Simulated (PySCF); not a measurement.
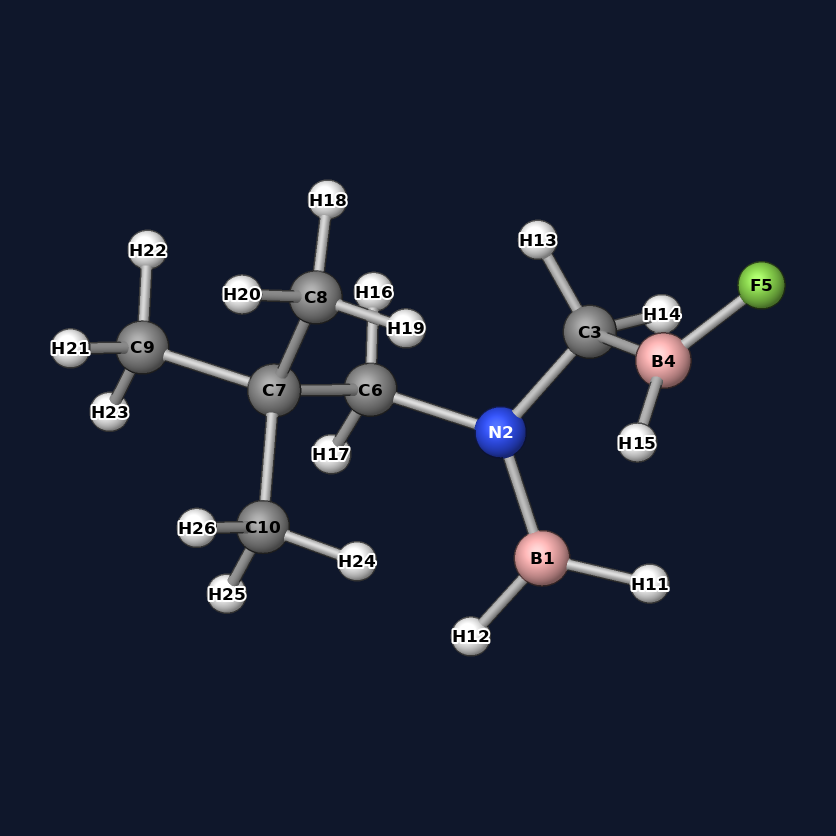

The questions are on Hirshfeld charges. The computed structure is the end point of a GFN2-xTB optimisation. No frequency run is at hand to confirm it as a minimum. Properties computed with PBE0/pcSseg-1, gas phase (PySCF 2.14.0).

Question: Which atom carries the highest charge (most positive or least negative)?

Answer: B4 (0.24 e).

Question: And the lowest?

Answer: F5, C8, C9, C10 (−0.12 e).

List the Hirshfeld charges.

```tsv
atom	value (e)
B1	0.08
N2	−0.09
C3	−0.09
B4	0.24
F5	−0.12
C6	−0.01
C7	0.03
C8	−0.12
C9	−0.12
C10	−0.12
H11	−0.07
H12	−0.07
H13	0.05
H14	0.05
H15	−0.06
H16	0.04
H17	0.04
H18	0.04
H19	0.04
H20	0.04
H21	0.04
H22	0.04
H23	0.04
H24	0.04
H25	0.04
H26	0.04
```

The geometry is semi-empirical. Around B such bond lengths and angles can be off by a tenth of an ångström or more and by several degrees, and values that hang on the shape move with them.

The PBE0/pcSseg-1 NMR shielding run behind this (26 atoms in its input) needed 2 min on one thread of Arm Neoverse N1, with a peak memory of 1.1 GiB. The host was shared with other jobs, which can slow a run.
